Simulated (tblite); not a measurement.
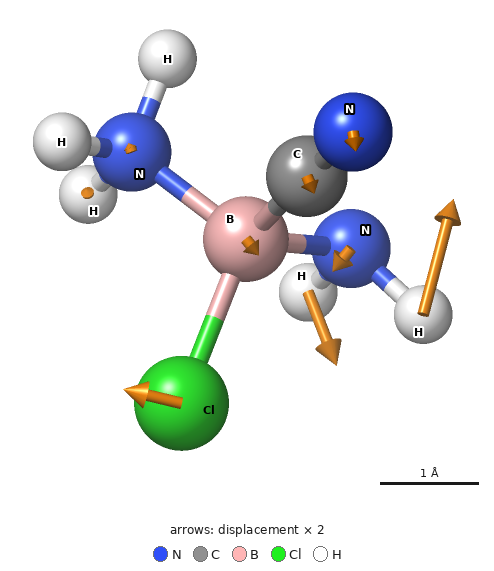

This is a relaxation of CH5BClN3. The starting structure is drawn; orange arrows show the displacements, magnified 2 times. The two geometries are superimposed by the best rigid fit.

The picture is a ball-and-stick view, seen from a free direction.

Theory: tblite, GFN2-xTB geometry optimisation, gas phase. 

> What happened in the run?

The largest move after the best rigid fit is that of an H atom, 0.64 Å. Largest moves by element: H 0.64 Å, Cl 0.31 Å, N 0.16 Å, B 0.11 Å, C 0.10 Å. Near-neighbour distances that change, for instance: B–N 1.548 → 1.693 Å, B–N 1.530 → 1.453 Å, H–N 1.051 → 1.007 Å, B–Cl 1.854 → 1.889 Å. Bond angles that change, for instance: B–N–H 107.5° → 118.2°, B–N–H 108.0° → 118.5°, N–B–Cl 109.0° → 98.9°. Over 49 geometry steps the energy falls by 37.7 kJ/mol. Cost: 0.59 s on 1 thread of Intel(R) Xeon(R) Processor @ 2.50GHz (shared host).
